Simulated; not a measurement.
A series of runs on TeWS (2H monolayer (Janus)).

The cell holds 3 atoms: 1 W, 1 S and 1 Te. Its edges and angles: a = 3.317 Å, b = 3.317 Å, c = 30.000 Å, α = 90.0°, β = 90.0°, γ = 120.0°. Vacuum lies along c.

```
W S Te
1.0
     3.31671    0.00000    0.00000
    -1.65835    2.87235    0.00000
     0.00000    0.00000   30.00000
W S Te
1 1 1
Direct
  0.33333 0.66667 0.50714
  0.66667 0.33333 0.55637
  0.66667 0.33333 0.44363
```

The structure was relaxed with PBEsol. The runs that relaxed it are not among those shown. Spin-orbit coupling is left out unless a run names it.

G0W0 on PBEsol, 6×6×1 mesh, PAW set soft_1 files, bands and screening cutoff raised together. Program: an electronic-structure code.

| run | 1000 / bands | G0W0 gap (eV) |
| --- | --- | --- |
| 1035 bands, 135 eV | 0.9662 | 2.086 |
| 275 bands, 54 eV | 3.636 | 2.069 |
| 109 bands, 27 eV | 9.174 | 2.070 |

Fit the values against 1000 / bands by a straight line and predict the withheld run, 572 bands, 90 eV (1000 / bands = 1.748). How good is the prediction?

Least squares: the means are x = 4.592 and y = 2.075 eV; Σ(x − x̄)(y − ȳ) = -0.05887 and Σ(x − x̄)² = 35.06, so the slope is -0.001679.

G0W0: 2.083 −0.00168 x eV, with an r.m.s. residual of 0.005 eV. It predicts 2.080 eV; the run gave 2.074 eV, a miss of −0.006 eV, 36 % of the range of the series.

With all rows in place the slope between neighbours lies between -0.01487 and +9.443e-05, so the series is no line and its intercept is not to be trusted.

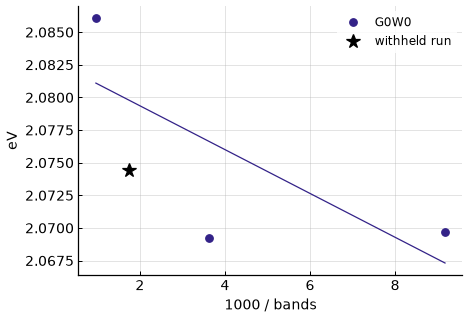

The fit and the withheld run.

Limits: not at the basis limit; coarse mesh for a sheet; no spin-orbit coupling.

[Paths, hosts, dates, memory and timing lines, banners, echoed tables and standing remarks are left out of the program output.]

Wall times in the study that this comes from, which may hold more runs than are used here (G0W0, PBEsol, TeWS, 3 atoms, k-mesh 6×6×1, cutoff 420 eV, contour deformation), all on 4 threads of Arm Neoverse V2, shared host:

| empty bands | screening cutoff | wall time |
| --- | --- | --- |
| 554 | 90 eV | 5.7 min |
| 257 | 54 eV | 70 s |
| 91 | 27 eV | 19 s |
| 1017 | 135 eV | 25 min |

[Logs are printed without paths, hosts, clocks, repeated set-up lines and the standing remarks that a program may print on its own settings, such as how far it seeks lower states.]

[Runs of the session that timed out or met a known fault of the program may be left out.]

[Cells called generated may have been cut or substituted from an entry of the Crystallography Open Database or the Materials Project.]

[Hosts, paths, dates, database ids (printed as entryN), source tags and the programs' standing remarks are cut or masked in the printed files.]
